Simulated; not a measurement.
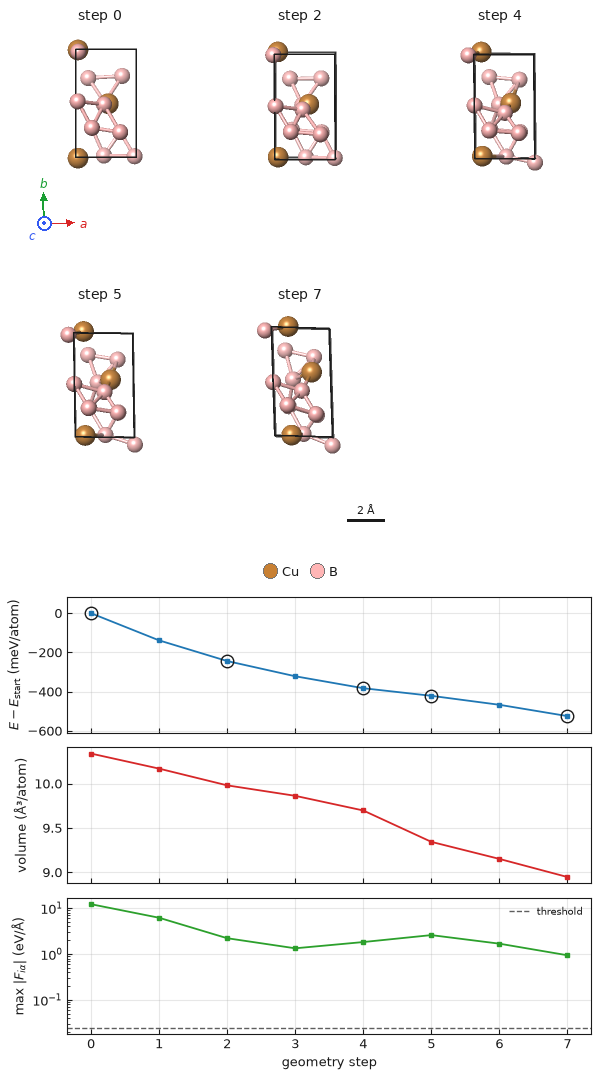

Frames of a relaxation of solid CuB₅ (a generated structure, set up in P1) (coarse preliminary run), marked on the history of the run. The picture is a ball-and-stick view of the cell of the calculation, seen along the c axis.

These are results of DFT PBE, scalar-relativistic, plane waves, PAW, not measurements. (plane-wave cutoff 420 eV; k-point mesh 6 × 4 × 4; occupations gaussian; smearing width 0.2 eV; no spin polarisation; cell and atoms relaxed; force threshold 0.025 eV/Å; at most 60 steps)

**What happens along the run?**

The run was cut off at its time limit before the relaxation converged, so the last structure is only a point on the way. The largest move relative to the cell is that of a Cu atom, 0.85 Å roughly along [3 0 1]. Largest moves by element: Cu 0.85 Å, B 0.83 Å. The volume changes by −13.5 %, with a 3.289 → 3.147 Å (−4.3 %), b 5.900 → 5.930 Å (+0.5 %), c 6.403 → 5.775 Å (−9.8 %), α 87.3° → 86.5°, β 88.4° → 89.7°, γ 89.8° → 93.4°. Among the contacts that change: B–Cu 3.935 → 2.512 Å, B–Cu 3.788 → 2.429 Å, B–Cu 3.688 → 2.572 Å, B–Cu 3.343 → 2.355 Å. New bonds form: B–Cu (3.79 → 2.43 Å), B–Cu (3.94 → 2.51 Å). Bonds break: B–B (1.64 → 2.24 Å). Among the angles between lasting bonds that change: B–B–B 170.8° → 98.4°, B–Cu–B 174.3° → 111.2°, B–Cu–B 168.0° → 119.1°. The space group stays P1 (No. 1). After 7 geometry steps the energy has fallen by 525 meV per atom. The largest force component goes from 12 to 0.94 eV/Å. Pressure: 3.04 GPa at the start and −0.33 GPa at the end. Cost: 4.9 min on 1 thread of Arm Neoverse V2 (shared host), peak memory 0.48 GiB. From step 0 to 2: B atoms move most (0.25 Å), volume −3.5 %, energy −244 meV per atom. From step 2 to 4: B atoms move most (0.39 Å), volume −2.8 %, energy −139 meV per atom. From step 4 to 5: Cu and B atoms move most (0.16 Å), volume −3.6 %, energy −38.7 meV per atom. From step 5 to 7: a Cu atom moves most (0.38 Å), volume −4.2 %, energy −103 meV per atom.

```tsv
step	E − E(0), meV/atom	largest force component, eV/Å	pressure, GPa	volume, Å³/atom
0	0.00	12.2493	3.04	10.339
1	-138.43	6.2051	0.82	10.170
2	-243.85	2.2229	-0.02	9.981
3	-321.37	1.3395	-1.46	9.863
4	-382.37	1.8330	-2.19	9.698
5	-421.12	2.5972	0.75	9.344
6	-466.87	1.6901	0.12	9.152
7	-524.56	0.9444	-0.33	8.948
```
